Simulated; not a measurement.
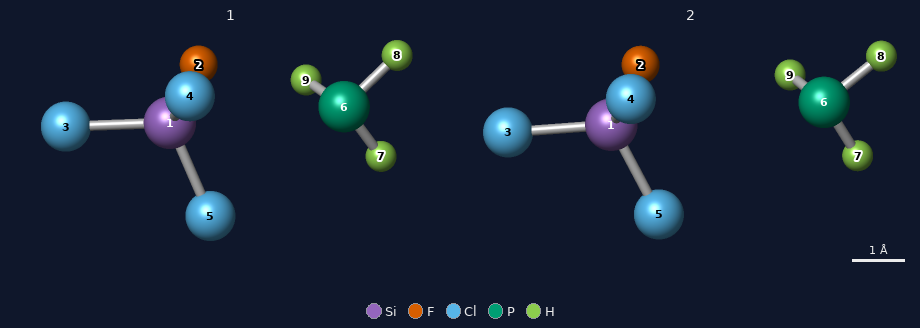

Two geometries of SiPH$_{3}$Cl$_{3}$F, drawn at one scale. One is the start of a relaxation, the other its converged end. A ball-and-stick model, seen at a tilt.

All numbers below come from RKS PBE0/def2-SVP. Settings: no spin polarisation; force threshold 0.03 eV/Å; at most 50 steps.

### Which one is relaxed?

Structure 2 is the relaxed one. The run was meant to prepare an end point of a later path (reaction) calculation, from a guessed geometry; whether the relaxed structure still is that end point isn't judged here. The largest moves after the best rigid fit, 0.49 Å, are those of H8 and H9. Largest moves by element: H 0.49 Å, P 0.41 Å, Cl 0.38 Å, Si 0.37 Å, F 0.37 Å. Some distances before and after: P6–H9 1.421 → 1.427 Å, Si1–F2 1.599 → 1.604 Å. Over 8 accepted moves (10 points after the start) the energy falls by 18.6 kJ/mol. Largest force component: 0.44 eV/Å at the start, 0.023 eV/Å at the end. The line search rejected the trial steps at points 2, 5 of the run, counted from 0. The forces were under the threshold at step 6 (counted from 0), but the run went on from there. The run took 16 s on 4 threads of Intel(R) Xeon(R) Platinum 8559C (Emerald Rapids) (shared host), peak memory 0.32 GiB.
